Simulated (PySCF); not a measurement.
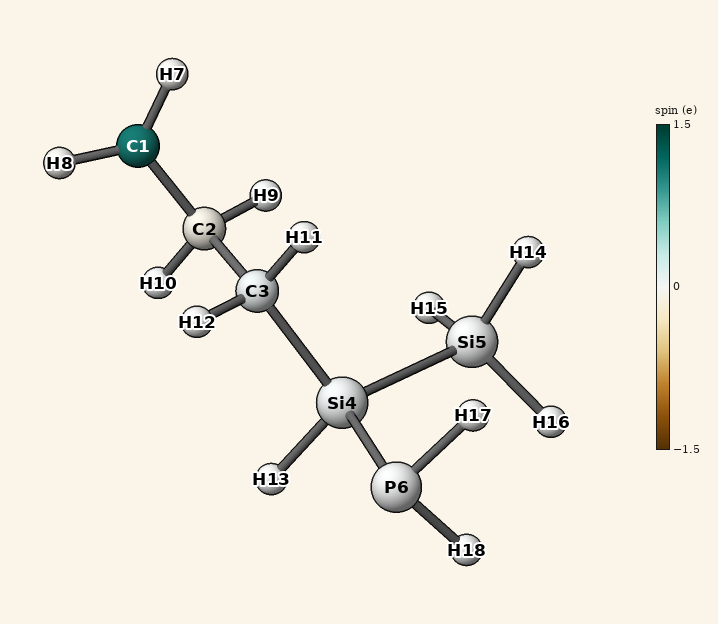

Atoms are coloured by their Mulliken spin populations. The species is neutral and a spin doublet. The geometry was computed by an optimisation with GFN2-xTB. No frequency run is at hand to confirm it as a minimum. Method: UKS B3LYP, pcH-1 on C H P Si, non-relativistic (PySCF 2.14.0).

> Which atom carries the largest spin population?

C1 (1.07 e).

> Which atom has the lowest spin population?

C2 (−0.08 e); a negative value comes from spin polarisation.

List the Mulliken spin populations.

| atom | value (e) |
| --- | --- |
| C1 | 1.07 |
| C2 | −0.08 |
| C3 | 0.05 |
| Si4 | 0.02 |
| Si5 | 0.00 |
| P6 | 0.00 |
| H7 | −0.04 |
| H8 | −0.04 |
| H9 | 0.01 |
| H10 | 0.01 |
| H11 | 0.00 |
| H12 | 0.00 |
| H13 | 0.00 |
| H14 | 0.00 |
| H15 | 0.00 |
| H16 | 0.00 |
| H17 | 0.00 |
| H18 | 0.00 |

Mulliken values depend strongly on the basis set. The geometry is semi-empirical. Around P, Si such bond lengths and angles can be off by a tenth of an ångström or more and by several degrees, and values that hang on the shape move with them.

Run time: the PySCF run behind this (18 atoms in its input) took 96 s (wall time) on one thread of Arm Neoverse V2, with a peak memory of 1 GiB. The host was shared with other jobs.
